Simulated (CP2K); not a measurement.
# ZrH2Cl2 (SMILES [H][Zr]([H])([Cl])[Cl]): IPEA1-xTB

What is the vertical electron affinity of ZrH2Cl2 at IPEA1-xTB? 

The results are computed with CP2K 2026.2.

5 further runs of the same task are left out: 1 that didn't finish, 4 set aside as unsound or not needed.

## (1) Starting point

ZrH2Cl2 has 5 atoms, charge 0, and is taken as a singlet. SMILES: `[H][Zr]([H])([Cl])[Cl]`. Geometry: a GFN2-xTB relaxation, a rough one for these elements and not checked as a minimum.

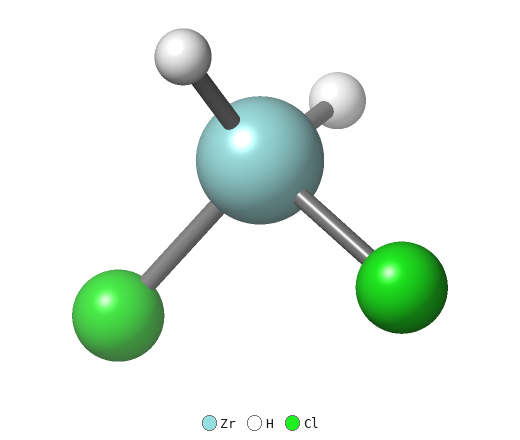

The structure, seen from a chosen angle (zirconium light teal, hydrogen white, chlorine green).

## (2) A single-point energy at IPEA1-xTB

Contents of molecule.xyz:

```xyz
5

Zr     0.210050    -0.000140     0.144380
H      0.024700    -0.016800     1.945890
H      1.829850     0.020350    -0.667150
Cl    -1.046170     1.735040    -0.696290
Cl    -1.018420    -1.738450    -0.726830
```

Contents of molecule.inp:

```
&GLOBAL
  PROJECT_NAME molecule
  RUN_TYPE ENERGY
  PRINT_LEVEL MEDIUM
&END GLOBAL

&FORCE_EVAL
  METHOD QS
  &DFT
    &QS
      METHOD XTB
      EPS_DEFAULT 1.0E-10
      &XTB
        GFN_TYPE TBLITE
        &TBLITE
          METHOD IPEA1
        &END TBLITE
        CHECK_ATOMIC_CHARGES F
      &END XTB
    &END QS
    &POISSON
      PERIODIC NONE
      POISSON_SOLVER ANALYTIC
    &END POISSON
    &SCF
      SCF_GUESS ATOMIC
      EPS_SCF 1.0E-07
      MAX_SCF 150
      ADDED_MOS 2
      &DIAGONALIZATION
        ALGORITHM STANDARD
      &END DIAGONALIZATION
      &MIXING
        METHOD DIRECT_P_MIXING
        ALPHA 0.4
      &END MIXING
      &SMEAR ON
        METHOD FERMI_DIRAC
        ELECTRONIC_TEMPERATURE [K] 300
      &END SMEAR
    &END SCF
    &PRINT
      &MOMENTS
        PERIODIC F
        REFERENCE COM
        MAX_MOMENT 1
      &END MOMENTS
      &MO ON
        ENERGIES T
        OCCUPATION_NUMBERS T
        NDIGITS 6
        &EACH
          QS_SCF 0
        &END EACH
        ADD_LAST NUMERIC
      &END MO
      &HIRSHFELD OFF
      &END HIRSHFELD
    &END PRINT
  &END DFT
  &SUBSYS
    &CELL
      ABC 12.9 13.5 12.7
      PERIODIC NONE
    &END CELL
    &TOPOLOGY
      COORD_FILE_NAME molecule.xyz
      COORD_FILE_FORMAT XYZ
      &CENTER_COORDINATES
      &END CENTER_COORDINATES
    &END TOPOLOGY
  &END SUBSYS
&END FORCE_EVAL
```

The run is started by

```console
$ OMP_NUM_THREADS=1 cp2k.psmp -i molecule.inp -o molecule.out
```

Standard output:

```text
CP2K| version string:                                       CP2K version 2026.2
 CP2K| Input file name                                              molecule.inp

 GLOBAL| Basis set file name                                           BASIS_SET
 GLOBAL| Potential file name                                           POTENTIAL
 GLOBAL| Coordinate file name                                       molecule.xyz
 GLOBAL| Method name                                                        CP2K
 GLOBAL| Project name                                                   molecule
 GLOBAL| Run type                                                         ENERGY
 GLOBAL| FFT library                                                       FFTW3
 GLOBAL| Diagonalization library                                       ScaLAPACK
 GLOBAL| Global print level                                               MEDIUM
 GLOBAL| Total number of message passing processes                             1
 GLOBAL| Number of threads for this process                                    1
 GLOBAL| CPU model name                                                  UNKNOWN

 CELL| Volume [angstrom^3]:                                          2211.705000
 CELL| Vector a [angstrom]:      12.900     0.000     0.000   |a| =    12.900000
 CELL| Vector b [angstrom]:       0.000    13.500     0.000   |b| =    13.500000
 CELL| Vector c [angstrom]:       0.000     0.000    12.700   |c| =    12.700000
 CELL| Angle (b,c), alpha [degree]:                                    90.000000
 CELL| Angle (a,c), beta  [degree]:                                    90.000000
 CELL| Angle (a,b), gamma [degree]:                                    90.000000
 CELL| Numerically orthorhombic:                                             YES
 CELL| Periodicity                                                          NONE

 GENERATE|  Preliminary Number of Bonds generated:                             0
 GENERATE|  Achieved consistency in connectivity generation.

                  #####   #####        #     #   #     #       #
                 #     # #     #      #    ##### #     #   # #####  ####
                 #     # #           #       #   ###   #       #   #    #
                 #     #  #####     #        #   #  #  #   #   #   ######
                 #   # #       #   #         #   #   # #   #   #   #
                 #    #  #     #  #          #   #  #  # # #   #    #   #
                  #### #  #####  #           #   ###   ##  #   #     ###

                                   IPEA1-xTB
                                 Version 0.0

 xTB| Parameter file                                             xTB1_parameters
 xTB| Basis expansion STO-NG                                                   6
 xTB| Basis expansion STO-NG for Hydrogen                                      4
 xTB| Repulsive pair potential accuracy                               0.1000E-09
 xTB| Repulsive enhancement factor                                      0.000000
 xTB| Halogen interaction potential                                            T
 xTB| Halogen interaction potential cutoff radius                         20.000
 xTB| Nonbonded interactions                                                   F
 xTB| vdW potential type:                                              DFTD3(BJ)
 xTB| D3 Dispersion: Parameter                                         dftd3.dat
 xTB| Huckel constants ks kp kd                        1.850     2.250     2.000
 xTB| Huckel constants ksp k2sh                                  2.080     2.850
 xTB| Mataga-Nishimoto exponent                                            2.000
 xTB| Repulsion potential exponent                                         1.500
 xTB| Coordination number scaling kcn(s) kcn(p) kc     0.006    -0.003    -0.005
 xTB| Electronegativity scaling                                           -0.007
 xTB| Halogen potential scaling kxr kx2                          1.300     0.440
 xTB| SCC mixer:                                                       AUTO
 xTB| tblite accuracy:                                                 1.000E+00
 xTB| tblite SCC mixer damping:                                            0.400
 xTB| tblite SCC mixer iterations:                                           250
 xTB| tblite SCC mixer memory:                                               250
 xTB| tblite SCC mixer solver:                                         GVD
 xTB| tblite SCC mixer omega0:                                         1.000E-02
 xTB| tblite SCC mixer min weight:                                     1.000E+00
 xTB| tblite SCC mixer max weight:                                     1.000E+05
 xTB| tblite SCC mixer weight factor:                                  1.000E-02

 ATOMIC KIND INFORMATION

  1. Atomic kind: Zr                                    Number of atoms:       1

     Orbital Basis Set                                                 Zr_STO-6G

       Number of orbital shell sets:                                           3
       Number of orbital shells:                                               3
       Number of primitive Cartesian functions:                               16
       Number of Cartesian basis functions:                                   10
       Number of spherical basis functions:                                    9
       Norm type:                                                              3

     AE Potential information for                                      Zirconium
       Gaussian exponent of the core charge distribution:               0.951249
       Electronic configuration (s p d ...):                       2   0   2   0

  2. Atomic kind: H                                     Number of atoms:       2

     Orbital Basis Set                                                 H _STO-7G

       Number of orbital shell sets:                                           2
       Number of orbital shells:                                               2
       Number of primitive Cartesian functions:                               11
       Number of Cartesian basis functions:                                    2
       Number of spherical basis functions:                                    2
       Norm type:                                                              3

     AE Potential information for                                       Hydrogen
       Gaussian exponent of the core charge distribution:              12.500000
       Electronic configuration (s p d ...):                       1   0   0   0

  3. Atomic kind: Cl                                    Number of atoms:       2

     Orbital Basis Set                                                 Cl_STO-6G

       Number of orbital shell sets:                                           3
       Number of orbital shells:                                               3
       Number of primitive Cartesian functions:                               16
       Number of Cartesian basis functions:                                   10
       Number of spherical basis functions:                                    9
       Norm type:                                                              3

     AE Potential information for                                       Chlorine
       Gaussian exponent of the core charge distribution:               2.040608
       Electronic configuration (s p d ...):                       2   5   0   0

 MOLECULE KIND INFORMATION

 All atoms are their own molecule, skipping detailed information

 TOTAL NUMBERS AND MAXIMUM NUMBERS

  Total number of            - Atomic kinds:                                   3
                             - Atoms:                                          5
                             - Shell sets:                                    13
                             - Shells:                                        13
                             - Primitive Cartesian functions:                 70
                             - Cartesian basis functions:                     34
                             - Spherical basis functions:                     31

  Maximum angular momentum of the orbital basis functions:                     2

 MODULE QUICKSTEP: ATOMIC COORDINATES IN ANGSTROM

   Atom Kind Element         X             Y             Z       Z(eff)     Mass
      1    1 Zr   40      6.268210      6.751565      5.884850   4.0000  91.2240
      2    2 H     1      6.082860      6.734905      7.686360   1.0000   1.0079
      3    2 H     1      7.888010      6.772055      5.073320   1.0000   1.0079
      4    3 Cl   17      5.011990      8.486745      5.044180   7.0000  35.4530
      5    3 Cl   17      5.039740      5.013255      5.013640   7.0000  35.4530

 SCF PARAMETERS         Density guess:                                    ATOMIC
                        --------------------------------------------------------
                        max_scf:                                             150
                        max_scf_history:                                       0
                        max_diis:                                              4
                        --------------------------------------------------------
                        eps_scf:                                        1.00E-07
                        eps_scf_history:                                0.00E+00
                        eps_diis:                                       1.00E-01
                        eps_eigval:                                     1.00E-05
                        --------------------------------------------------------
                        level_shift [a.u.]:                             0.000000
                        added MOs                                        21    0
                        --------------------------------------------------------
                        Mixing method:                           DIRECT_P_MIXING
                        --------------------------------------------------------
                        Smear method:                                FERMI_DIRAC
                        Electronic temperature [K]:                        300.0
                        Electronic temperature [a.u.]:                  9.50E-04
                        Accuracy threshold:                             1.00E-10
                        --------------------------------------------------------
                        No outer SCF

 PW_GRID| Information for grid number                                          1
 PW_GRID| Cutoff [a.u.]                                                      1.0
 PW_GRID| spherical cutoff:                                                   NO
 PW_GRID|   Bounds   1             -6       5                Points:          12
 PW_GRID|   Bounds   2             -6       5                Points:          12
 PW_GRID|   Bounds   3             -6       5                Points:          12
 PW_GRID| Volume element (a.u.^3)   8.637         Volume (a.u.^3)     14925.3253
 PW_GRID| Grid span                                                    FULLSPACE

 POISSON| Solver                                                        ANALYTIC
 POISSON| Periodicity                                                       NONE

 Extrapolation method: initial_guess

 Number of electrons:                                                         20
 Number of occupied orbitals:                                                 10
 Number of molecular orbitals:                                                31

 Number of orbital functions:                                                 31
 Number of independent orbital functions:                                     31

 SCF WAVEFUNCTION OPTIMIZATION

  Step     Update method      Time    Convergence         Total energy    Change
  ------------------------------------------------------------------------------
     1 TBLite/Diag 0.40E+00    0.0     1.41685454        -7.0543780637 -7.05E+00
     2 TBLite/Diag 0.40E+00    0.0     1.53791465        -9.1830010819 -2.13E+00
     3 TBLite/Diag 0.40E+00    0.0     1.15120969       -11.4063449192 -2.22E+00
     4 TBLite/Diag 0.40E+00    0.0     0.12378126       -11.4387199191 -3.24E-02
     5 TBLite/Diag 0.40E+00    0.0     0.03026306       -11.4490606471 -1.03E-02
     6 TBLite/Diag 0.40E+00    0.0     0.00370330       -11.4468707304  2.19E-03
     7 TBLite/Diag 0.40E+00    0.0     0.02952767       -11.4672724714 -2.04E-02
     8 TBLite/Diag 0.40E+00    0.0     0.11235282       -11.5033279744 -3.61E-02
     9 TBLite/Diag 0.40E+00    0.0     0.01772131       -11.5015291153  1.80E-03
    10 TBLite/Diag 0.40E+00    0.0     0.00994778       -11.5017694889 -2.40E-04
    11 TBLite/Diag 0.40E+00    0.0     0.00831392       -11.5030544937 -1.29E-03
    12 TBLite/Diag 0.40E+00    0.0     0.00226131       -11.5032663794 -2.12E-04
    13 TBLite/Diag 0.40E+00    0.0     0.00137997       -11.5032830261 -1.66E-05
    14 TBLite/Diag 0.40E+00    0.0     0.00070741       -11.5032622311  2.08E-05
    15 TBLite/Diag 0.40E+00    0.0     0.00010518       -11.5032590027  3.23E-06
    16 TBLite/Diag 0.40E+00    0.0     0.00000140       -11.5032588756  1.27E-07
    17 TBLite/Diag 0.40E+00    0.0     0.00000137       -11.5032589122 -3.65E-08
    18 TBLite/Diag 0.40E+00    0.0     0.00000034       -11.5032589453 -3.31E-08
    19 TBLite/Diag 0.40E+00    0.0     0.00000005       -11.5032589409  4.38E-09

  *** SCF run converged in    19 steps ***

  Core Hamiltonian energy:                                    -11.59769981005834
  Repulsive potential energy:                                   0.04587638093292
  Electrostatic energy:                                         0.05028894500600
  Self-consistent dispersion energy:                            0.00000000000000
  Non-self consistent dispersion energy:                       -0.00172445678069
  Correction for halogen bonding:                               0.00000000000000
  Electronic entropic energy:                                  -0.00000000000000
  Fermi energy:                                                -0.34971000808655

  Total energy:                                               -11.50325894090011
  Total energy (extrapolated to T->0):                        -11.50325894090011

 MULLIKEN POPULATION ANALYSIS

  # Atom   Element   Kind        Atomic population                    Net charge
       1     Zr         1                 3.121608                      0.878392
       2     H          2                 1.201021                     -0.201021
       3     H          2                 1.201074                     -0.201074
       4     Cl         3                 7.238449                     -0.238449
       5     Cl         3                 7.237847                     -0.237847
 # Total charge                          20.000000                     -0.000000

 TB_DIPOLE| Dipole type                                             non-periodic
 TB_DIPOLE| Ref. Point [Bohr]      10.84771438      12.75737575      10.43353530
 TB_DIPOLE| Moment [a.u.]           0.57313850      -0.00202467       0.39440025
 TB_DIPOLE| Moment [Debye]          1.45677262      -0.00514621       1.00246535
 TB_DIPOLE| Derivative [a.u.]       0.00000000       0.00000000       0.00000000

 MO| EIGENVALUES AND OCCUPATION NUMBERS
 MO|
 MO|  Index      Eigenvalue [a.u.]        Eigenvalue [eV]             Occupation
 MO|      1              -0.963330             -26.213538               2.000000
 MO|      2              -0.956544             -26.028893               2.000000
 MO|      3              -0.542185             -14.753593               2.000000
 MO|      4              -0.512300             -13.940389               2.000000
 MO|      5              -0.504035             -13.715482               2.000000
 MO|      6              -0.499254             -13.585379               2.000000
[... 23 lines of this table left out ...]
 MO|     30               1.155570              31.444651               0.000000
 MO|     31               2.418515              65.811148               0.000000
 MO| Sum:                                                              20.000000
 MO| E(Fermi):           -0.349710 a.u.         -9.516093 eV
 MO| Band gap:            0.145265 a.u.          3.952851 eV

 ENERGY| Total FORCE_EVAL ( QS ) energy [hartree]            -11.503258940900109

 MEMORY| Estimated peak process memory [MiB]                                 143

 -------------------------------------------------------------------------------
 ----                             MULTIGRID INFO                            ----
 -------------------------------------------------------------------------------
 total grid count     :          1892              cutoff [a.u.]            1.00

 -------------------------------------------------------------------------------
 -                                                                             -
 -                                T I M I N G                                  -
 -                                                                             -
 -------------------------------------------------------------------------------
 SUBROUTINE                       CALLS  ASD         SELF TIME        TOTAL TIME
                                MAXIMUM       AVERAGE  MAXIMUM  AVERAGE  MAXIMUM
 CP2K                                 1  1.0    0.002    0.002    0.031    0.031
 qs_energies                          1  2.0    0.000    0.000    0.023    0.023
 scf_env_do_scf                       1  3.0    0.000    0.000    0.020    0.020
 scf_env_do_scf_inner_loop           19  4.0    0.001    0.001    0.020    0.020
 qs_scf_new_mos                      19  5.0    0.000    0.000    0.017    0.017
 calculate_dm_sparse                 20  6.0    0.000    0.000    0.009    0.009
 cp_dbcsr_plus_fm_fm_t               20  7.0    0.000    0.000    0.009    0.009
 dbcsr_multiply_generic              20  8.0    0.000    0.000    0.007    0.007
 qs_init_subsys                       1  2.0    0.001    0.001    0.004    0.004
 make_m2s                            40  9.0    0.000    0.000    0.004    0.004
 eigensolver                         20  6.0    0.001    0.001    0.003    0.003
 copy_dbcsr_to_fm                    39  6.4    0.000    0.000    0.003    0.003
 qs_diis_b_step                      18  6.0    0.000    0.000    0.003    0.003
 dbcsr_complete_redistribute         79  8.2    0.001    0.001    0.003    0.003
 cp_fm_syevd                         20  7.0    0.002    0.002    0.002    0.002
 -------------------------------------------------------------------------------

 -------------------------------------------------------------------------------
```

Run time: 0.24 s. Hardware: 1 thread of Arm Neoverse V2, shared host.

(Part 1 of 2 ends here.)
